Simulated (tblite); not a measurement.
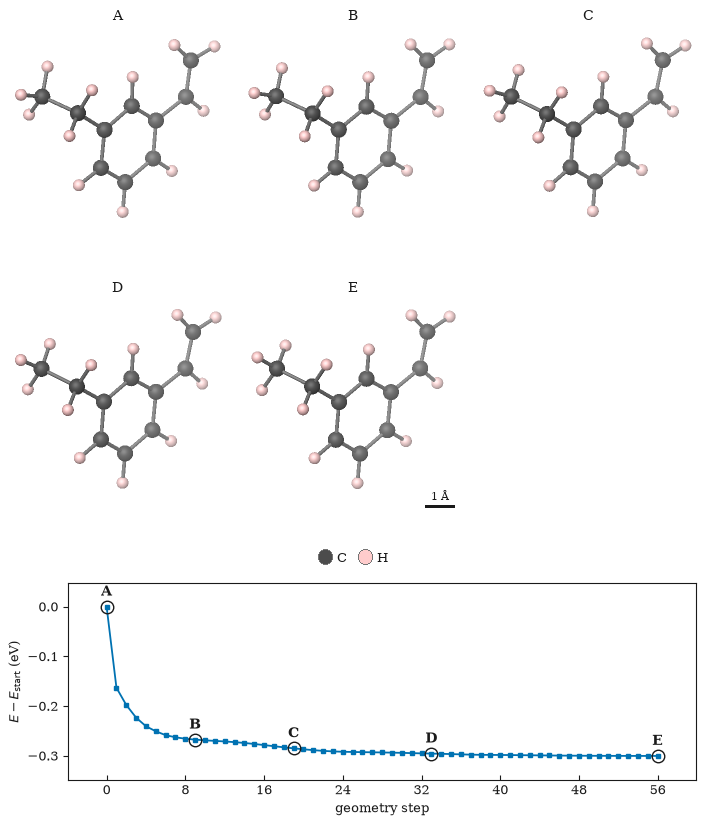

Frames of a relaxation of C10H12, marked on the history of the run. Style: ball-and-stick. Shown at a tilt.

The calculation used tblite 0.8.0, GFN2-xTB geometry optimisation, gas phase. 

**Describe the path.**

An H atom moves most after the best rigid fit: 0.39 Å. By element the largest moves are H 0.39 Å, C 0.09 Å. Among the contacts that change: C–H 1.136 → 1.088 Å, C–C 1.496 → 1.530 Å, C–H 1.110 → 1.077 Å, C–C 1.370 → 1.394 Å. Among the angles between lasting bonds that change: C–C–H 114.3° → 121.3°, H–C–H 121.2° → 115.8°, C–C–H 106.4° → 110.6°. After 56 geometry steps the energy has fallen by 0.300 eV. From step 0 to 9: an H atom moves most (0.09 Å), energy −0.268 eV. From step 9 to 19: an H atom moves most (0.12 Å), energy −0.017 eV. From step 19 to 33: an H atom moves most (0.13 Å), energy −0.011 eV. From step 33 to 56: H atoms move most (0.11 Å), energy −0.005 eV.

```csv
step,"E − E(0), eV"
0,0.0000
1,-0.1632
2,-0.1979
3,-0.2233
4,-0.2406
5,-0.2508
6,-0.2586
7,-0.2628
8,-0.2657
9,-0.2676
10,-0.2690
12,-0.2712
15,-0.2763
17,-0.2808
20,-0.2870
22,-0.2902
25,-0.2924
27,-0.2930
29,-0.2937
32,-0.2952
34,-0.2961
37,-0.2978
39,-0.2983
41,-0.2985
44,-0.2992
46,-0.2996
49,-0.3000
51,-0.3002
54,-0.3003
56,-0.3004
```
